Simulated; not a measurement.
# Hg3Sb3Pb: one candidate of a structure search, part 2 of 3

The task: take a trial cell of Hg3Sb3Pb to zero force and stress.

DFT PBE, scalar-relativistic, plane waves, PAW.

## (3) Relaxation on the finer mesh

input.yaml

```yaml
crystal:
  lattice:
    - [5.95923543, 0.0, 0.0]
    - [0.0, 5.95923543, 0.0]
    - [0.0, 0.0, 5.95923543]
  atoms:
    - { symbol: Hg, position: [0.5, 0.0, 0.0] }
    - { symbol: Hg, position: [0.0, 0.5, 0.0] }
    - { symbol: Hg, position: [0.0, 0.0, 0.5] }
    - { symbol: Sb, position: [0.5, 0.5, 0.0] }
    - { symbol: Sb, position: [0.0, 0.5, 0.5] }
    - { symbol: Sb, position: [0.5, 0.0, 0.5] }
    - { symbol: Pb, position: [0.5, 0.5, 0.5] }
basis:
  ecutwfc: 420
kpoints:
  mp_grid: { grid: [6, 6, 6] }
hamiltonian:
  xc: pbe
scf:
  occupations: { method: gaussian, width: 0.1 }
output:
  forces: true
  stress: true
  eigenvalues: true
relax:
  adjacent_minimum: "off"
  f_tol: 0.01
  max_steps: 80
  cell: { stress_tol: 0.05 }
```

Started as:

```sh
$ dft run input.yaml --threads 1 --pin off --max-ram 2048MiB --backend cpu --events-out ev --progress --plain --runs-dir out
```

The program printed:

```text
Warning: RAYON_NUM_THREADS=1 ignored (pool sized by the plan → 1); use --threads N
Engine: dft, aarch64-unknown-linux-gnu
Pseudopotentials: kind: paw
Pseudopotential: Hg, paw, valence charge 20, recommended cutoff 420 eV (normal), Hg.paw
Pseudopotential: Sb, paw, valence charge 15, recommended cutoff 420 eV (normal), Sb.paw
Pseudopotential: Pb, paw, valence charge 14, recommended cutoff 420 eV (normal), Pb.paw
Functional definition: PBE
  parameter kappa = 0.804
  parameter beta = 0.06672455060314922
  exchange = pbe_x(kappa = kappa, mu = beta*pi^2/3)
  correlation = pbe_c(beta = beta)
Crystal: 7 atoms, lattice volume = 211.627 Å³
Basis set: ecut = 420 eV, 4139 PW (Γ), exchange–correlation on 80×80×80 points (8 copies of the dense FFT grid, shifted against one another)
Bands: 72, of which v1, the nominal top of the filled ones, is band 60 counted from 1 (59 counted from 0)
Symmetry: 48 space group operations
Space group: Pm-3m (ITA 221), of the structure as read, at distance tolerance 6.0e-5 Å
k-points: 20 of 216
Non-local potential: Hg, projectors of the file, l = 0: 3, l = 1: 2, l = 2: 2, l = 3: 1
Non-local potential: Sb, projectors of the file, l = 0: 2, l = 1: 2, l = 2: 2, l = 3: 2
Non-local potential: Pb, projectors of the file, l = 0: 2, l = 1: 2, l = 2: 2, l = 3: 2
PAW form: soft (Blöchl's): semilocal exchange-correlation on the pseudo side does not see the compensation charge
PAW one-centre angular grid: Hg, 590 points (default); XC on 64 Gauss nodes
PAW one-centre angular grid: Sb, 590 points (default); XC on 64 Gauss nodes
PAW one-centre angular grid: Pb, 590 points (default); XC on 64 Gauss nodes
Initial density: superposition of atomic densities (neutral atoms: chi_scale 0, normalization atom), corrected by the library's trained network
Initial wavefunctions: pseudopotential atomic-orbital guess
Functional: x = pbe(κ = 0.804, μ = 0.2195149727645171), c = pbe(β = 0.06672455060314922)
SCF iter   1: F=—  HF=-72799.006370 eV  |F-HF|=—  |Δ(HF+E_count)|=         —  Δρ=1.61e-3  dr2=1.95e-2  ethr=1.77e-3  ⟨swp⟩=8.0  Hψ=5927  notcnv=0  defer=15
preconditioner: auto → LDOS  [metal: Δε(μ)=0.043 eV  Ē_g=11.249 eV  σ=0.100 eV  W_gap=0.24  n_scr=56 (ndim 8)  ℏωp=20.6 eV  f_vac=0.085  D(μ)=5.00/eV (n_scr^D=26)  β→1.0]
SCF iter   2: F=—  HF=-72799.002066 eV  |F-HF|=—  |Δ(HF+E_count)|=   4.30e-3  Δρ=6.75e-4  dr2=8.95e-4  ethr=1.64e-5  ⟨swp⟩=2.0  Hψ=2302  notcnv=0  defer=19
SCF iter   3: F=—  HF=-72799.002152 eV  |F-HF|=—  |Δ(HF+E_count)|=   8.53e-5  Δρ=3.86e-4  dr2=2.55e-4  ethr=7.52e-7  ⟨swp⟩=2.0  Hψ=2472  notcnv=0  defer=19
SCF iter   4: F=—  HF=-72799.002075 eV  |F-HF|=—  |Δ(HF+E_count)|=   7.68e-5  Δρ=6.91e-5  dr2=1.87e-5  ethr=2.14e-7  ⟨swp⟩=2.0  Hψ=2360  notcnv=0  defer=19
SCF iter   5: F=—  HF=-72799.001999 eV  |F-HF|=—  |Δ(HF+E_count)|=   7.53e-5  Δρ=2.74e-5  dr2=2.25e-6  ethr=1.57e-8  ⟨swp⟩=2.0  Hψ=2291  notcnv=0  defer=19
SCF iter   6: F=-72799.001999 eV  HF=-72799.001999 eV  |F-HF|=2.25e-8  |Δ(HF+E_count)|=   6.96e-7  Δρ=4.71e-6  dr2=7.01e-8  ethr=8.40e-11  ⟨swp⟩=10.4  Hψ=8077  notcnv=0
SCF 1 converged in 6 iterations: F = -72799.001999 eV  dr2 = 7.01e-8
relax step   1: F+E_penalty+E_count = -72799.00199875 eV  Δ(F+E_penalty+E_count) = +0.000e0 eV  max|allowed force component| = 6.599e-28 eV/Å  Δτ_max = 0.0000 Å  P = +3.425 GPa  Ω = 211.627 Å³  (6 SCF iters, dr2 threshold 1.00e-7 eV, accepted)
Crystal: 7 atoms, lattice volume = 235.978 Å³
Basis set: ecut = 420 eV, 4625 PW (Γ), exchange–correlation on 80×80×80 points (8 copies of the dense FFT grid, shifted against one another)
Initial density: handed on by an earlier stage of this run
Initial wavefunctions: those handed on with the density
iter 1 solved again at ethr=4.54e-5 eV; its pass at ethr=3.10e-3 eV (dr2=5.40e-2 eV) is discarded
SCF iter   1: F=—  HF=-72799.181394 eV  |F-HF|=—  |Δ(HF+E_count)|=         —  Δρ=3.77e-3  dr2=5.49e-2  ethr=4.54e-5  ⟨swp⟩=2.0  Hψ=7455  notcnv=0
preconditioner: auto → LDOS  [metal: Δε(μ)=0.051 eV  Ē_g=10.882 eV  σ=0.100 eV  W_gap=0.27  n_scr=56 (ndim 8)  ℏωp=19.5 eV  f_vac=0.111  D(μ)=5.30/eV (n_scr^D=26)  β→1.0]
SCF iter   2: F=—  HF=-72799.172660 eV  |F-HF|=—  |Δ(HF+E_count)|=   8.73e-3  Δρ=2.64e-3  dr2=1.24e-2  ethr=4.54e-5  ⟨swp⟩=2.2  Hψ=2599  notcnv=0
SCF iter   3: F=—  HF=-72799.169893 eV  |F-HF|=—  |Δ(HF+E_count)|=   2.77e-3  Δρ=8.68e-4  dr2=2.22e-3  ethr=1.04e-5  ⟨swp⟩=2.0  Hψ=2818  notcnv=0
SCF iter   4: F=—  HF=-72799.169380 eV  |F-HF|=—  |Δ(HF+E_count)|=   5.13e-4  Δρ=2.09e-4  dr2=1.76e-4  ethr=1.87e-6  ⟨swp⟩=2.0  Hψ=1736  notcnv=0
SCF iter   5: F=—  HF=-72799.169325 eV  |F-HF|=—  |Δ(HF+E_count)|=   5.55e-5  Δρ=4.86e-5  dr2=6.24e-6  ethr=1.48e-7  ⟨swp⟩=2.0  Hψ=1994  notcnv=0
SCF iter   6: F=-72799.169325 eV  HF=-72799.169324 eV  |F-HF|=1.13e-7  |Δ(HF+E_count)|=   5.19e-7  Δρ=9.49e-6  dr2=2.83e-7  ethr=5.88e-10  ⟨swp⟩=10.2  Hψ=6886  notcnv=0
SCF 2 converged in 6 iterations: F = -72799.169325 eV  dr2 = 2.83e-7
relax step   2: F+E_penalty+E_count = -72799.16932453 eV  Δ(F+E_penalty+E_count) = -1.673e-1 eV  max|allowed force component| = 2.799e-29 eV/Å  Δτ_max = 0.0000 Å  P = -0.713 GPa  Ω = 235.978 Å³  energy of the carried Pulay correction = -4.968e-3 eV  (6 SCF iters, dr2 threshold 7.00e-7 eV, accepted)
Crystal: 7 atoms, lattice volume = 231.390 Å³
Basis set: ecut = 420 eV, 4553 PW (Γ), exchange–correlation on 80×80×80 points (8 copies of the dense FFT grid, shifted against one another)
iter 1 solved again at ethr=1.25e-6 eV; its pass at ethr=3.10e-3 eV (dr2=1.49e-3 eV) is discarded
SCF iter   1: F=—  HF=-72799.182750 eV  |F-HF|=—  |Δ(HF+E_count)|=         —  Δρ=6.29e-4  dr2=1.48e-3  ethr=1.25e-6  ⟨swp⟩=1.9  Hψ=7043  notcnv=0
preconditioner: auto → LDOS  [metal: Δε(μ)=0.053 eV  Ē_g=10.877 eV  σ=0.100 eV  W_gap=0.29  n_scr=56 (ndim 8)  ℏωp=19.7 eV  f_vac=0.107  D(μ)=5.31/eV (n_scr^D=26)  β→1.0]
SCF iter   2: F=—  HF=-72799.182501 eV  |F-HF|=—  |Δ(HF+E_count)|=   2.49e-4  Δρ=4.17e-4  dr2=3.03e-4  ethr=1.25e-6  ⟨swp⟩=2.2  Hψ=2550  notcnv=0
SCF iter   3: F=—  HF=-72799.182391 eV  |F-HF|=—  |Δ(HF+E_count)|=   1.10e-4  Δρ=1.48e-4  dr2=6.28e-5  ethr=2.55e-7  ⟨swp⟩=2.0  Hψ=2619  notcnv=0
SCF iter   4: F=—  HF=-72799.182375 eV  |F-HF|=—  |Δ(HF+E_count)|=   1.54e-5  Δρ=4.08e-5  dr2=6.49e-6  ethr=5.28e-8  ⟨swp⟩=2.0  Hψ=1799  notcnv=0
SCF iter   5: F=-72799.182374 eV  HF=-72799.182374 eV  |F-HF|=1.82e-7  |Δ(HF+E_count)|=   1.51e-6  Δρ=9.69e-6  dr2=2.50e-7  ethr=5.88e-10  ⟨swp⟩=5.5  Hψ=6184  notcnv=0
SCF 3 converged in 5 iterations: F = -72799.182374 eV  dr2 = 2.50e-7
relax step   3: F+E_penalty+E_count = -72799.18237371 eV  Δ(F+E_penalty+E_count) = -1.305e-2 eV  max|allowed force component| = 4.031e-29 eV/Å  Δτ_max = 0.0000 Å  P = -0.121 GPa  Ω = 231.390 Å³  energy of the carried Pulay correction = -4.074e-3 eV  (5 SCF iters, dr2 threshold 7.00e-7 eV, accepted)
Crystal: 7 atoms, lattice volume = 230.471 Å³
Basis set: ecut = 420 eV, 4457 PW (Γ), exchange–correlation on 80×80×80 points (8 copies of the dense FFT grid, shifted against one another)
iter 1 solved again at ethr=9.51e-8 eV; its pass at ethr=3.10e-3 eV (dr2=1.13e-4 eV) is discarded
SCF iter   1: F=—  HF=-72799.182943 eV  |F-HF|=—  |Δ(HF+E_count)|=         —  Δρ=1.39e-4  dr2=7.54e-5  ethr=9.51e-8  ⟨swp⟩=3.0  Hψ=6122  notcnv=0
preconditioner: auto → LDOS  [metal: Δε(μ)=0.052 eV  Ē_g=10.902 eV  σ=0.100 eV  W_gap=0.28  n_scr=56 (ndim 8)  ℏωp=19.7 eV  f_vac=0.106  D(μ)=5.27/eV (n_scr^D=26)  β→1.0]
SCF iter   2: F=—  HF=-72799.182909 eV  |F-HF|=—  |Δ(HF+E_count)|=   3.38e-5  Δρ=9.38e-5  dr2=1.58e-5  ethr=6.34e-8  ⟨swp⟩=2.1  Hψ=2561  notcnv=0
SCF iter   3: F=—  HF=-72799.182879 eV  |F-HF|=—  |Δ(HF+E_count)|=   3.07e-5  Δρ=3.40e-5  dr2=3.42e-6  ethr=1.33e-8  ⟨swp⟩=2.0  Hψ=2619  notcnv=0
SCF iter   4: F=—  HF=-72799.182878 eV  |F-HF|=—  |Δ(HF+E_count)|=   8.47e-7  Δρ=9.96e-6  dr2=3.97e-7  ethr=2.87e-9  ⟨swp⟩=2.0  Hψ=1804  notcnv=0
SCF iter   5: F=-72799.182878 eV  HF=-72799.182878 eV  |F-HF|=1.11e-8  |Δ(HF+E_count)|=   9.46e-8  Δρ=2.36e-6  dr2=1.46e-8  ethr=3.09e-11  ⟨swp⟩=5.5  Hψ=6321  notcnv=0
SCF 4 converged in 5 iterations: F = -72799.182878 eV  dr2 = 1.46e-8
relax step   4: F+E_penalty+E_count = -72799.18287765 eV  Δ(F+E_penalty+E_count) = -5.039e-4 eV  max|allowed force component| = 4.211e-29 eV/Å  Δτ_max = 0.0000 Å  P = +0.009 GPa  Ω = 230.471 Å³  energy of the carried Pulay correction = -3.892e-3 eV  (5 SCF iters, dr2 threshold 3.68e-8 eV, accepted)
Basis set: ecut = 420 eV, 4457 PW (Γ), exchange–correlation on 90×90×90 points (8 copies of the dense FFT grid, shifted against one another)
Initial wavefunctions: pseudopotential atomic-orbital guess (no wavefunctions were taken with the density)
iter 1 solved again at ethr=1.74e-7 eV; its pass at ethr=3.10e-3 eV (dr2=2.07e-4 eV) is discarded
SCF iter   1: F=—  HF=-72799.181359 eV  |F-HF|=—  |Δ(HF+E_count)|=         —  Δρ=2.95e-4  dr2=1.04e-5  ethr=1.74e-7  ⟨swp⟩=3.6  Hψ=9291  notcnv=0
preconditioner: auto → LDOS  [metal: Δε(μ)=0.052 eV  Ē_g=10.905 eV  σ=0.100 eV  W_gap=0.28  n_scr=56 (ndim 8)  ℏωp=19.7 eV  f_vac=0.106  D(μ)=5.27/eV (n_scr^D=26)  β→1.0]
SCF iter   2: F=—  HF=-72799.186053 eV  |F-HF|=—  |Δ(HF+E_count)|=   4.69e-3  Δρ=2.85e-5  dr2=1.18e-6  ethr=8.74e-9  ⟨swp⟩=2.1  Hψ=2638  notcnv=0
SCF iter   3: F=—  HF=-72799.186052 eV  |F-HF|=—  |Δ(HF+E_count)|=   1.19e-6  Δρ=1.20e-5  dr2=3.37e-7  ethr=9.93e-10  ⟨swp⟩=2.0  Hψ=2623  notcnv=0
SCF iter   4: F=—  HF=-72799.186053 eV  |F-HF|=—  |Δ(HF+E_count)|=   8.63e-7  Δρ=2.20e-6  dr2=2.42e-8  ethr=2.83e-10  ⟨swp⟩=2.1  Hψ=2440  notcnv=0
SCF iter   5: F=—  HF=-72799.186053 eV  |F-HF|=—  |Δ(HF+E_count)|=   8.29e-8  Δρ=9.94e-7  dr2=2.81e-9  ethr=2.04e-11  ⟨swp⟩=2.0  Hψ=2091  notcnv=0
SCF iter   6: F=—  HF=-72799.186053 eV  |F-HF|=—  |Δ(HF+E_count)|=  6.11e-10  Δρ=2.17e-7  dr2=1.53e-10  ethr=2.36e-12  ⟨swp⟩=2.0  Hψ=2080  notcnv=0
SCF iter   7: F=-72799.186053 eV  HF=-72799.186053 eV  |F-HF|=4.37e-11  |Δ(HF+E_count)|=  2.33e-10  Δρ=4.21e-8  dr2=9.62e-12  ethr=1.00e-12  ⟨swp⟩=6.3  Hψ=5006  notcnv=0
SCF 5 converged in 7 iterations: F = -72799.186053 eV  dr2 = 9.62e-12
relax step   5: F+E_penalty+E_count = -72799.18605258 eV  Δ(F+E_penalty+E_count) = -3.175e-3 eV  max|allowed force component| = 4.662e-29 eV/Å  Δτ_max = 0.0000 Å  P = -0.002 GPa  Ω = 230.471 Å³  stress off target by 2.25e-3 GPa  SCF on the basis re-selected at this cell (its energy is not comparable with the rows above)  (7 SCF iters)
basis re-selected at this cell: Δ(F+E_penalty+E_count) = -3.175e-3 eV, ΔP = -0.012 GPa vs the last step (what re-selecting the basis moved, of the pressure what is left beyond the Pulay correction that the steps carried, after the strain that the cell walked since its last selection, with what the two solves' SCF thresholds leave and, on support functions, any second-order correction that the steps lacked; it is no measure of the basis error at this ecutwfc). The dense FFT grid was sized anew with the basis: this SCF ran on 45×45×45 points, the steps before it on 40×40×40, so part of this shift can come from that change (see relax.cell in the input reference). This SCF's stress stands 2.25e-3 GPa from its target on what of the cell is left free (relax.cell.stress_tol is 5.00e-2 GPa) and its largest allowed force component is 4.66e-29 eV/Å (relax.f_tol is 1.00e-2 eV/Å): within both
SCF converged after 7 iterations
Free energy (F): -72799.186053 eV
Harris-Foulkes:  -72799.186053 eV  (|F-HF|=4.37e-11)
Internal energy: -72799.159698 eV  (E = F + TS)
E sigma→0 (E₀):  -72799.172875 eV
Entropy (-TS):   -0.026355 eV (-3.765 meV/atom)
Fermi energy:    9.249209 eV
--- Per-component energies (eV) ---
  E_band       = -2095.238793
  E_kinetic    = 2720.315878
  E_local      = -15988.500342  (includes V_loc(G=0)·N_el)
  E_nonlocal   = 1651.913375
  E_hartree    = 6936.831731
  E_xc         = -1295.445134
  E_vxc        = -1205.417321  (∫ρ·V_xc dr)
  E_paw        = -53966.928245  (= ΣΔE_a)
  E_vpaw       = -3147.216700  (= ΣTr[D̂ρ^β])
  E_aug_tail   = 0.002792  (compensation charges beyond the density's cutoff)
  E_ewald      = -12857.349753
  E_smearing   = -0.026355  (= −TS)
  E_closure    = -0.000000  (closes the sum)
  Σ components = -72799.186053   (vs F -72799.186053, Δ=0.00e0)
--- Forces (eV/Å), atoms counted from 1 ---
  atom   1  Hg    -0.00000000     0.00000000     0.00000000
  atom   2  Hg    -0.00000000    -0.00000000    -0.00000000
  atom   3  Hg     0.00000000     0.00000000    -0.00000000
  atom   4  Sb    -0.00000000    -0.00000000     0.00000000
  atom   5  Sb     0.00000000    -0.00000000    -0.00000000
  atom   6  Sb    -0.00000000     0.00000000     0.00000000
  atom   7  Pb    -0.00000000    -0.00000000     0.00000000
  max |Σ_I F_I| component: 8.60e-29 eV/Å
--- Stress (GPa, compression-positive) ---
       -0.002249       0.000000       0.000000
        0.000000      -0.002249      -0.000000
        0.000000      -0.000000      -0.002249
  P = ⅓ Tr σ = -0.0022 GPa (-0.022 kbar)
--- Band table (eV; the first three rows and the last of 20) ---
  k-point 0: bands = ["-105.7123", "-105.7123", "-105.7123", "-54.1532", "-54.1532", "-54.1532", "-54.1532", "-54.1532", "-54.1532", "-54.1410", "-54.1410", "-54.1410", "-19.7878", "-19.7844", "-19.7844", "-19.7819", "-19.7819", "-19.7786", "-19.7773", "-19.7773", "-19.7773", "-19.7760", "-19.7760", "-19.7760", "-19.7705", "-19.7705", "-19.7705", "-7.8833", "-7.8833", "-7.8059", "-7.8059", "-7.8059", "-2.1396", "-0.1530", "-0.1530", "2.1970", "2.3345", "2.3345", "2.3345", "2.3859", "2.4424", "2.4424", "2.4424", "2.4550", "2.4550", "2.6089", "2.6089", "2.6089", "2.7500", "3.2211", "3.2211", "5.0463", "5.0463", "5.0463", "6.7528", "6.7528", "7.2964", "7.5398", "7.5398", "7.5398", "8.0666", "8.0666", "8.0666", "13.3507", "13.3507", "13.3507", "13.6128", "13.6128", "13.6128", "15.5202", "15.5202", "15.5202"]
  k-point 1: bands = ["-105.7123", "-105.7123", "-105.7123", "-54.1532", "-54.1532", "-54.1532", "-54.1532", "-54.1532", "-54.1532", "-54.1410", "-54.1410", "-54.1410", "-19.7875", "-19.7844", "-19.7843", "-19.7817", "-19.7816", "-19.7787", "-19.7772", "-19.7770", "-19.7770", "-19.7761", "-19.7759", "-19.7759", "-19.7709", "-19.7709", "-19.7705", "-7.8832", "-7.8825", "-7.8063", "-7.8063", "-7.8059", "-2.0543", "-0.2394", "-0.0873", "2.0624", "2.3389", "2.3401", "2.3401", "2.3483", "2.4110", "2.4347", "2.4347", "2.4379", "2.4542", "2.5856", "2.5856", "2.6089", "2.6772", "3.0471", "3.1512", "5.1522", "5.1522", "5.7057", "5.9518", "6.4581", "6.9431", "7.4641", "7.4641", "8.0112", "8.0112", "8.7558", "9.1979", "13.0304", "13.0304", "13.1220", "13.6620", "14.0594", "14.0594", "14.2142", "15.5563", "15.5563"]
  k-point 2: bands = ["-105.7123", "-105.7123", "-105.7123", "-54.1532", "-54.1532", "-54.1532", "-54.1532", "-54.1532", "-54.1532", "-54.1410", "-54.1410", "-54.1410", "-19.7868", "-19.7843", "-19.7841", "-19.7813", "-19.7811", "-19.7789", "-19.7770", "-19.7766", "-19.7766", "-19.7763", "-19.7751", "-19.7751", "-19.7720", "-19.7720", "-19.7705", "-7.8830", "-7.8811", "-7.8071", "-7.8071", "-7.8059", "-1.8319", "-0.5065", "0.0635", "1.9030", "2.2305", "2.2710", "2.3472", "2.3472", "2.3493", "2.4275", "2.4342", "2.4342", "2.4545", "2.5303", "2.5303", "2.6089", "2.6450", "2.8533", "3.0116", "5.3378", "5.4062", "5.4062", "5.6185", "6.8905", "7.1676", "7.1676", "7.5567", "8.0254", "8.0254", "10.5385", "10.6734", "12.2305", "12.6245", "12.6245", "12.8722", "13.7816", "14.8770", "14.8770", "15.5483", "15.6188"]
  k-point 19: bands = ["-105.7123", "-105.7123", "-105.7123", "-54.1533", "-54.1533", "-54.1533", "-54.1532", "-54.1532", "-54.1532", "-54.1412", "-54.1409", "-54.1409", "-19.7837", "-19.7837", "-19.7837", "-19.7800", "-19.7800", "-19.7800", "-19.7773", "-19.7759", "-19.7759", "-19.7738", "-19.7738", "-19.7738", "-19.7724", "-19.7724", "-19.7724", "-7.8788", "-7.8788", "-7.8094", "-7.8094", "-7.8094", "-0.1885", "-0.1161", "-0.1161", "-0.1161", "2.0218", "2.0218", "2.0218", "2.1903", "2.1903", "2.1903", "2.4106", "2.4106", "2.4106", "2.4428", "2.4428", "2.4541", "2.5424", "2.5424", "2.5424", "4.1329", "4.1329", "4.1329", "8.9115", "9.3723", "9.3723", "10.4266", "10.4266", "10.4266", "10.4718", "10.4718", "10.4718", "10.8196", "12.3406", "12.3406", "12.3406", "12.8784", "12.8784", "12.8784", "12.9587", "12.9587"]
--- Relaxed structure (4 steps of the walk, 4 accepted, 1 SCFs on fresh bases) ---
  F+E_penalty+E_count = -72799.18605258 eV   max|allowed force component| = 4.662e-29 eV/Å   (the final SCF, on the basis selected at the relaxed cell)
  cell:  # Å, volume = 230.4712 Å³
    - [6.131106804506708, -4.81482486096809e-34, 1.5407439555097887e-33]
    - [-2.5358077601098608e-33, 6.131106804506708, 0.0]
    - [1.5407439555097887e-33, 6.419766481290786e-35, 6.131106804506708]
  atoms:
    - { symbol: Hg, position: [0.5, 5.355621687019052e-34, 3.077943498291628e-35] }
    - { symbol: Hg, position: [3.0163846283359783e-34, 0.5, 2.0314427088712994e-34] }
    - { symbol: Hg, position: [4.30912089774685e-35, 1.0465007894191011e-34, 0.5] }
    - { symbol: Sb, position: [0.5, 0.5, -5.540298296924931e-35] }
    - { symbol: Sb, position: [4.740032987362733e-34, 0.5, 0.5] }
    - { symbol: Sb, position: [0.5, 1.9083249689386751e-34, 0.5] }
    - { symbol: Pb, position: [0.5, 0.5, 0.5] }
```

It took 82 s on 1 thread of Arm Neoverse V2, shared host; peak memory 0.63 GiB.

Relaxation path:

```csv
step,energy from step 1 (eV/cell),largest force component (eV/Å),pressure (GPa),volume (Å³)
1,0.0000,0.0000,3.42,211.63
2,-0.1673,0.0000,-0.71,235.98
3,-0.1804,0.0000,-0.12,231.39
4,-0.1809,0.0000,0.01,230.47
5,-0.1841,0.0000,0.00,230.47
```

Step 1 is the start. Step 5 repeats the geometry before it on a plane-wave basis chosen anew for that cell, so its energy need not be comparable with the rows above.

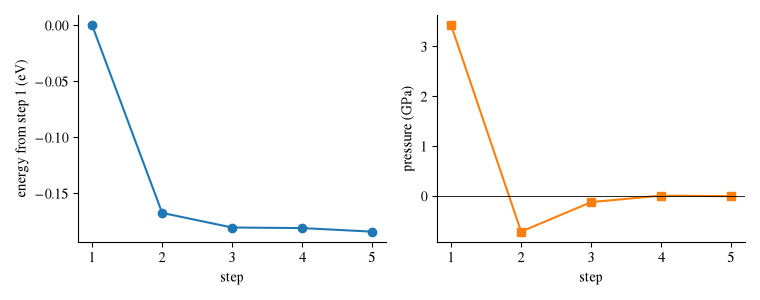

Energy and pressure along the relaxation.

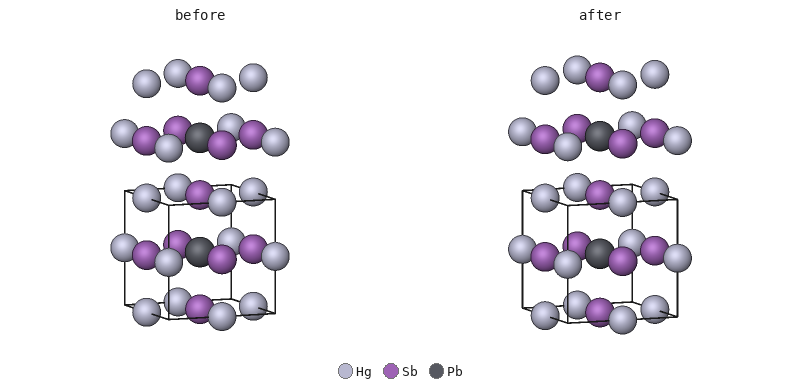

Before and after, at one scale.

|  | before | after | change |
| --- | --- | --- | --- |
| a (Å) | 5.959 | 6.131 | +2.9 % |
| b (Å) | 5.959 | 6.131 | +2.9 % |
| c (Å) | 5.959 | 6.131 | +2.9 % |
| volume (Å³/atom) | 30.23 | 32.92 | +8.9 % |
| shortest distance (Å) | 2.980 | 3.066 | +2.9 % |
| space group (0.01 Å) | Pm-3m | Pm-3m | same |

Forces and stress were held to the start's 48 operations: a distortion of lower symmetry was not tested.

[end of part 2 of 3]
